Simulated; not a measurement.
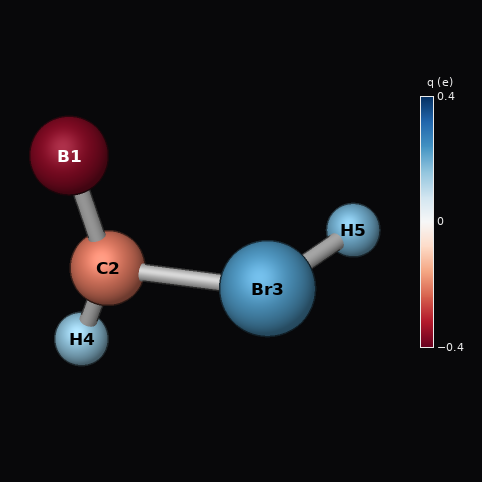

Atoms are coloured by their Mulliken charges. The computed structure is the end point of a PBE0-D4/def2-TZVP optimisation. No frequency run is at hand to confirm it as a minimum. Level of theory: RKS PBE0-D4/def2-TZVP.

> Which atom carries the highest charge (most positive or least negative)?

Br3 (0.23 e).

> And the lowest?

B1 (−0.36 e).

List the Mulliken charges.

```
atom  value (e)
  B1      −0.36
  C2      −0.21
 Br3       0.23
  H4       0.16
  H5       0.19
```

Mulliken values depend strongly on the basis set and can even reverse the polarity of a bond.

Time and hardware: the PBE0-D4/def2-TZVP run behind this (5 atoms in its input) took 18 s on 2 threads of Arm Neoverse V1. The host was shared, and the program was a development build.
